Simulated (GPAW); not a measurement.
# B/Rh(110): work function by functional and basis, part 3 of 3

Wanted: work functions and dipole of B/Rh(110), with the cost of each level.

GPAW 26.7.0; GPAW, PAW setups; slab in vacuum, relaxation (the session's first sound run).

So far, work function of the upper face (eV): step 2 (relaxing the atoms, PBE, GPAW) 5.73; step 7 (self-consistent run: xc = "revPBE") 5.64; step 8 (OptPBE vdW: xc = "optPBE-vdW", GPAW, PAW setups, GPAW) 5.92; step 9 (real-space grid: mode = "fd", PBE, GPAW) 5.73; step 10 (atomic orbitals: mode = "lcao", PBE, GPAW) 5.71.

## 11. The ladder

Times are for 1 thread of Intel Xeon Platinum 8488C (Sapphire Rapids), shared host. The runs compared:

```csv
no.,run,work function of the upper face (eV),work function of the lower face (eV),time,memory (GiB)
1,pw,5.728,4.525,6.4 min,0.56
2,vdW DF2,6.118,4.955,6.6 min,0.74
3,RPBE,5.648,4.344,7.2 min,0.55
4,LDA,5.901,4.910,6.3 min,0.55
5,revPBE,5.644,4.362,6.9 min,0.56
6,optPBE vdW,5.918,4.733,7.2 min,0.75
7,fd,5.728,4.525,42 min,2.7
8,lcao,5.713,4.530,53 min,0.56
```

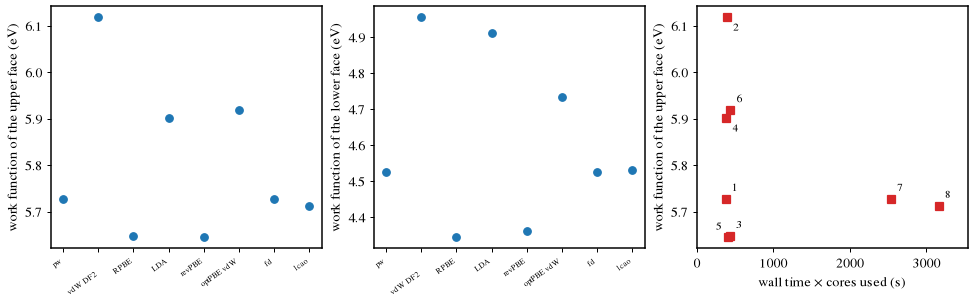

The series as plots; the last panel sets the first result against cost, with the runs numbered as in the table.

## 12. Side by side

Results and costs are gathered.

This step: comparison of work functions, dipole and cost (GPAW 26.7.0).

All levels:

```
      step  code  work function, upper (eV)  work function, lower (eV)  dipole (e Å)  wall time (s)  peak memory (GiB)  threads
        pw  GPAW                      5.728                      4.525      -0.06787            383               0.56        1
   vdW-DF2  GPAW                      6.118                      4.955       -0.0656          393.4               0.74        1
      RPBE  GPAW                      5.648                      4.344      -0.07359          433.9               0.55        1
       LDA  GPAW                      5.901                       4.91      -0.05588          378.4               0.55        1
    revPBE  GPAW                      5.644                      4.362      -0.07233          412.4               0.56        1
optPBE-vdW  GPAW                      5.918                      4.733      -0.06688          434.5               0.75        1
        fd  GPAW                      5.728                      4.525      -0.06785           2538               2.68        1
      lcao  GPAW                      5.713                       4.53      -0.06675           3160               0.56        1
```

## 13. A changed run

One more run, with changed settings.

This step: GPAW, PAW setups; slab in vacuum (GPAW 26.7.0).

Contents of run.py:

```python
import json
import numpy as np
from ase import Atoms
from gpaw import GPAW, PW
from gpaw.external import ConstantElectricField

slab = Atoms(
    ['Rh', 'Rh', 'Rh', 'Rh', 'Rh', 'B'],
    positions=[
        [0.00000, 0.00000, 9.00000],
        [1.90000, 1.34350, 10.34350],
        [0.00000, 0.00000, 11.68701],
        [1.90000, 1.34350, 13.13208],
        [0.00000, 0.00000, 14.49722],
        [-0.00000, -0.00000, 16.31685]],
    cell=[[3.8, 0.0, 0.0], [0.0, 2.68701, 0.0], [0.0, 0.0, 25.63401]],
    pbc=[True, True, True])

slab.calc = GPAW(mode=PW(500), xc='PBE', kpts={'size': (8, 12, 1), 'gamma': True},
                 occupations={'name': 'fermi-dirac', 'width': 0.1}, nbands='200%',
                 convergence={'density': 1e-05}, maxiter=75,
                 external=ConstantElectricField(0.1, [0, 0, 1]),
                 symmetry={'tolerance': 1e-3}, txt='slab.txt')
result = {}
energy = slab.get_potential_energy()
fermi = slab.calc.get_fermi_level()
v = slab.calc.get_electrostatic_potential().mean((0, 1)) - fermi
n = slab.calc.get_pseudo_density().mean((0, 1))
L = slab.cell[2, 2]
z = np.arange(len(v)) * L / len(v)
low, high = slab.positions[:, 2].min(), slab.positions[:, 2].max()
below, above = np.interp([low - 6.8, high + 6.8], z, v)
slopes = [np.interp(x, z, np.gradient(v, z)) for x in (low - 6.8, high + 6.8)]
eps = np.array([[slab.calc.get_eigenvalues(k, s) for k in range(len(slab.calc.get_ibz_k_points()))]
                for s in range(slab.calc.get_number_of_spins())]) - fermi
top, bottom = eps[eps < 0].max(), eps[eps > 0].min()
dipole = slab.get_dipole_moment()[2]
print(f'energy {energy:.4f} eV, Fermi level {fermi:.4f} eV, dipole {dipole:.5f} e A')
print(f'potential 6.8 A off the faces, from the Fermi level: lower {below:.4f} eV, upper {above:.4f} eV')
print(f'slope of the potential there: lower {slopes[0]:.5f}, upper {slopes[1]:.5f} eV/A')
print(f'nearest levels on the mesh: {top:.4f} and {bottom:.4f} eV')
print('magnetic moment', round(slab.get_magnetic_moment(), 3))
result.update(energy=energy, fermi=fermi, dipole=dipole, below=below, above=above, slopes=slopes, edges=[top, bottom],
              z=z.tolist(), v=v.tolist(), n=n.tolist(), positions=slab.positions.tolist(),
              forces=slab.get_forces(apply_constraint=False).tolist(), moments=slab.get_magnetic_moments().tolist())
json.dump(result, open('result.json', 'w'))
```

Started as:

```sh
$ OMP_NUM_THREADS=1 OPENBLAS_NUM_THREADS=1 python run.py
```

Output:

```text
energy -38.1857 eV, Fermi level -0.3454 eV, dipole -0.01892 e A
potential 6.8 A off the faces, from the Fermi level: lower 5.1325 eV, upper 5.1942 eV
slope of the potential there: lower -0.01303, upper -0.01313 eV/A
nearest levels on the mesh: -0.0043 and 0.0011 eV
magnetic moment 0.0
```

Wall time 10 min (1 thread of Intel Xeon Platinum 8488C (Sapphire Rapids), shared host); peak memory 0.76 GiB.

The run finished. A setting was moved off its sound value on purpose, so it serves as a test and not as the result.

The fault put into the input: a field without a dipole layer in a repeating cell (field = 0.1, dipole = false and pbc_z = true).

The two runs compared:

```csv
quantity,this run,sound run,difference
dipole along the normal (e·Å),-0.018925,-0.067869,0.0489
```

One result that differs is the dipole along the normal, -0.0189 e·Å against -0.0679 e·Å.

## 14. Outcome

| Item | Value |
| --- | --- |
| work function, upper and lower face | 5.728 and 4.525 eV |
| dipole along the normal | -0.0679 e Å |

**Reading.** With plane waves and PBE the work function is 5.73 eV on the upper face and 4.52 eV on the lower. The two faces differ by 1.2 eV, the step that the slab's dipole makes (e p/(ε0 A) gives 1.2 eV), so the dipole layer is needed. Over the sound runs of the table the upper face's work function spans 5.644 (revPBE) to 6.118 eV (vdW-DF2). The cell of 10.2 Å² holds one B, started on one chosen site; other sites and coverages weren't tried. The in-plane lattice was kept as typed, which isn't the functional's own and leaves some strain; spin-orbit coupling and temperature are left out.

[Logs are printed without paths, hosts, clocks, repeated set-up lines and the standing remarks that a program may print on its own settings, such as how far it seeks lower states.]

[Hosts, paths, dates, database ids (printed as entryN), source tags and the programs' standing remarks are cut or masked in the printed files.]
